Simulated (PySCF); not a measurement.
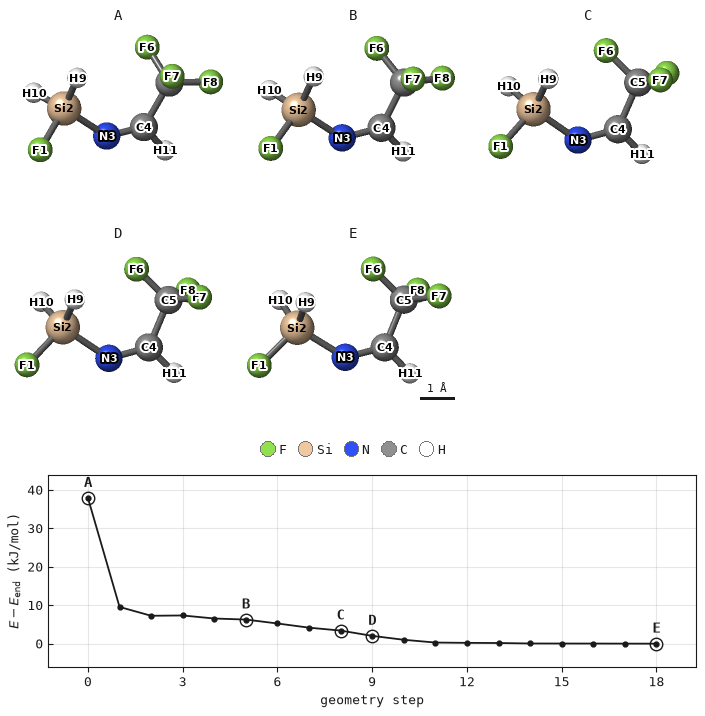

Frames of a relaxation of C$_{2}$H$_{3}$F$_{4}$NSi, marked on the history of the run. The picture is a ball-and-stick view, seen at a tilt.

The start comes from GFN2-xTB. Its atoms were then displaced at random by about 0.01 Å.

Method: PySCF, PBE0-D3(BJ)/def2-SVP geometry optimisation, gas phase. 

**Describe the path.**

The largest move after the best rigid fit is that of F8, 1.18 Å. Largest moves by element: F 1.18 Å, H 0.72 Å, C 0.38 Å, N 0.34 Å, Si 0.11 Å. Near-neighbour distances that change, for instance: N3–C4 1.184 → 1.250 Å, Si2–H10 1.441 → 1.484 Å, C4–C5 1.555 → 1.522 Å, C5–F7 1.346 → 1.331 Å. Among the angles between lasting bonds that change: N3–Si2–H9 118.1° → 111.2°, N3–Si2–H10 103.8° → 109.9°, H9–Si2–H10 119.0° → 114.7°. Among other motions, groups turn about C4–C5 by about 60°, Si2–N3 by about 30°. The energy falls by 37.9 kJ/mol in 18 geometry steps. The run took 2.4 min on 1 thread of Arm Neoverse V1 (shared host). From step 0 to 5: F6 moves most (0.25 Å), energy −31.6 kJ/mol. From step 5 to 8: F8 moves most (0.46 Å), energy −2.87 kJ/mol. From step 8 to 9: F7 moves most (0.35 Å), energy −1.38 kJ/mol. From step 9 to 18: F7 moves most (0.22 Å), energy −2.03 kJ/mol.
